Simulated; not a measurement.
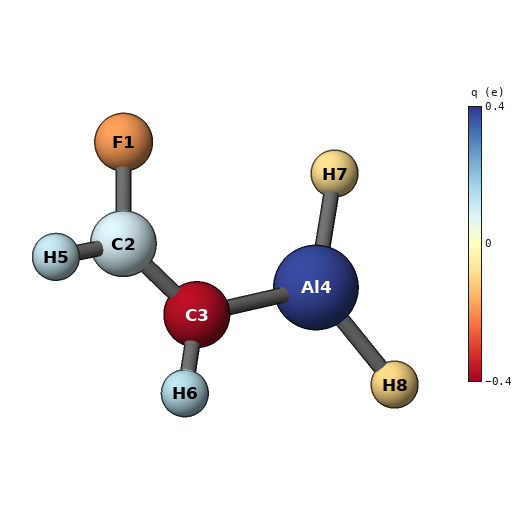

Atoms are coloured by their Mulliken charges. The geometry was computed by an optimisation with PBE0-D4/def2-TZVP. No frequency run is at hand to confirm it as a minimum. Properties computed with RKS PBE0-D4/def2-TZVP.

> Which atom carries the highest charge (most positive or least negative)?

Al4 (0.37 e).

> And the lowest?

C3 (−0.37 e).

List the Mulliken charges.

```csv
atom,value (e)
F1,−0.18
C2,0.09
C3,−0.37
Al4,0.37
H5,0.12
H6,0.14
H7,−0.08
H8,−0.10
```

Mulliken values depend strongly on the basis set and can even reverse the polarity of a bond.

The PBE0-D4/def2-TZVP run behind this (8 atoms in its input) took 26 s of wall time on 2 threads of Arm Neoverse V1. The host was shared, so the time is rough. The program was a development build.
